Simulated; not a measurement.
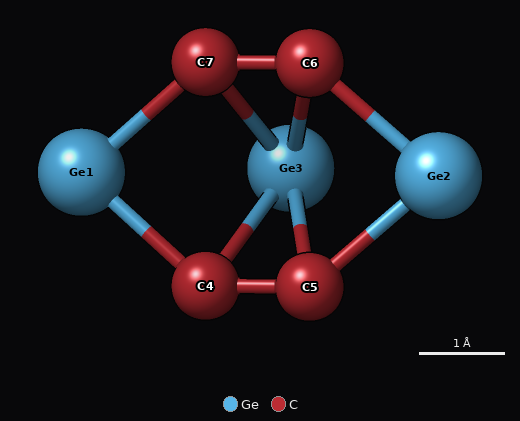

Figure 1. The structure (ball-and-stick view, seen at an oblique angle; atoms are numbered from 1 in the order of the input). Sticks mark near contacts. Bond lengths as drawn: C–C 1.26 Å and C–Ge 2.03 to 2.29 Å.

**Run report: C$_{4}$Ge$_{3}$, single-point calculation**

C$_{4}$Ge$_{3}$, set up with RKS TPSS/aug-cc-pVDZ.

The geometry comes from this level: PBE0-D4/def2-SVP.

**The input**
```yaml
crystal:
  periodic: [false, false, false]
  atoms:
    - {symbol: Ge, position_ang: [1.031015, -1.001343, -1.628654]}
    - {symbol: Ge, position_ang: [-0.923215, 0.765200, 1.811043]}
    - {symbol: Ge, position_ang: [-0.499328, 1.094408, -0.846496]}
    - {symbol: C, position_ang: [1.475422, 0.228060, -0.074248]}
    - {symbol: C, position_ang: [0.906071, 0.743973, 0.928483]}
    - {symbol: C, position_ang: [-1.280314, -0.657609, 0.406143]}
    - {symbol: C, position_ang: [-0.709652, -1.172688, -0.596271]}
basis:
  gaussian: {orbitals: aug-cc-pVDZ, final_grid: {core_spheres: 5, valence_spheres: 4, degree: 11}}
hamiltonian: {xc: {name: TPSS}}
output: {forces: true}
```

Machine: 4 threads of Arm Neoverse V2, 23 GiB of memory available, shared host.

Command:
```bash
dft run in.yaml --threads 4 --pin off --events-out ev --progress --plain --max-ram 4787MiB
```

**What the program printed**
```
Error: YAML parse error: error: line 13 column 19: hamiltonian.xc: no functional is named "TPSS"; the names, which are not case-sensitive, are SVWN5, SPW92, PBE, PBE0, PBEsol, revPBE, revPBE0, RPBE, rPW86-PBE, HSE06, wPBEh, LC-wPBE, HISS, HF, BLYP, B3LYP, B3LYP5, BHLYP, CAM-B3LYP, r2SCAN, r2SCANh, r2SCAN0, r2SCAN50, B97, wB97, wB97X, wB97X-V, B97M-V, wB97M-V, B2PLYP, B2GP-PLYP, PBE0-DH, PBE-QIDH
  --> <input>:13:19
   |
11 | basis:
12 |   gaussian: {orbitals: aug-cc-pVDZ, final_grid: {core_spheres: 5, valence_spheres: …
13 | hamiltonian: {xc: {name: TPSS}}
   |                   ^ hamiltonian.xc: no functional is named "TPSS"; the names, which are not case-sensitive, are SVWN5, SPW92, PBE, PBE0, PBEsol, revPBE, revPBE0, RPBE, rPW86-PBE, HSE06, wPBEh, LC-wPBE, HISS, HF, BLYP, B3LYP, B3LYP5, BHLYP, CAM-B3LYP, r2SCAN, r2SCANh, r2SCAN0, r2SCAN50, B97, wB97, wB97X, wB97X-V, B97M-V, wB97M-V, B2PLYP, B2GP-PLYP, PBE0-DH, PBE-QIDH
14 | output: {forces: true}
   |
```

**What the run reported**

| quantity | value |
| --- | --- |
| outcome | refused by the program |

**What went wrong**

The input was spoiled on purpose: method. The program refused the input: “YAML parse error: error: line 13 column 19: hamiltonian.xc: no functional is named "TPSS" …”

Run time: the run behind this (7 atoms in its input) lasted 0.05 s of wall time on 4 threads of Arm Neoverse V2. The machine was shared, and the program was a development build.
